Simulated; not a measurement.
# Density of states of amorphous 68SiO₂-32P₂O₅ (mol %) by PBEsol, PBE, r²SCAN and HSE06

Amorphous 68SiO₂-32P₂O₅ (mol %). The cell has 120 atoms. It was melted and quenched with a classical force field, then relaxed with PBE. The same atoms were then run with PBEsol, PBE, r²SCAN and HSE06, each at the Γ point alone. Each curve has its zero at its own highest filled level.

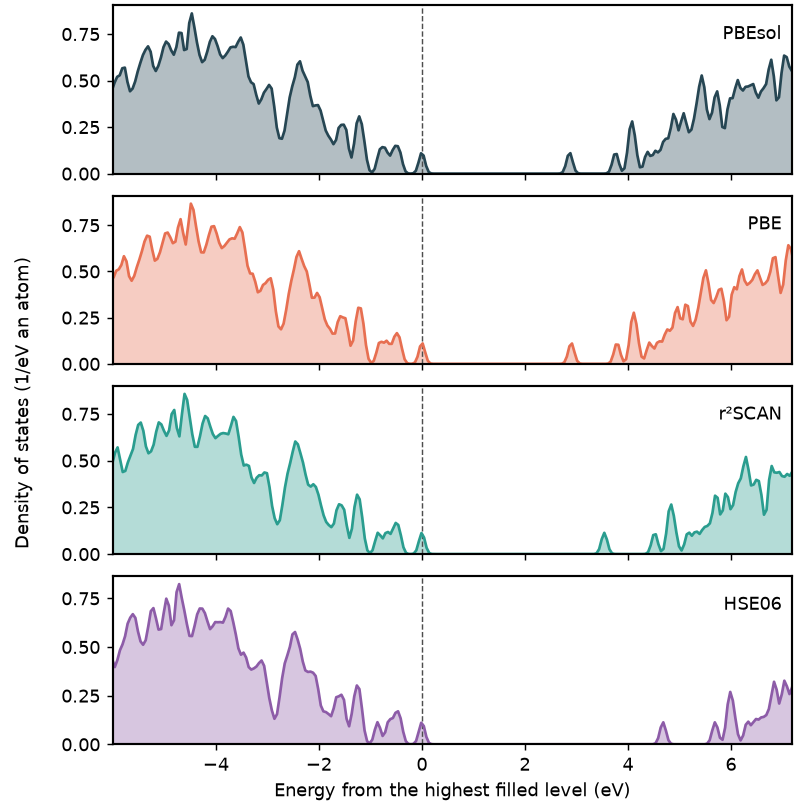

| functional | gap (eV) |
| --- | --- |
| PBEsol | 2.87 |
| PBE | 2.90 |
| r²SCAN | 3.54 |
| HSE06 | 4.68 |

The lone PBEsol peak at 2.9 eV is a single level: the Γ point catches only the bottom of that band here and with the other functionals, and more k-points would fill the empty stretch above it. From PBEsol to HSE06 the gap grows by 1.81 eV, from 2.87 to 4.68 eV.

Values given without a source come from calculations.

Measured cost of the runs behind these results (SCF and DOS, Si19P18O83, 120 atoms, k-mesh 1×1×1), all on 4 threads of Intel Xeon Platinum 8488C (Sapphire Rapids), shared host:

| level | cutoff | wall time |
| --- | --- | --- |
| PBE | 420 eV | 23 s |
| HSE06 | 420 eV | 5.2 min |
| r2SCAN | 500 eV | 48 s |
| PBEsol | 420 eV | 21 s |
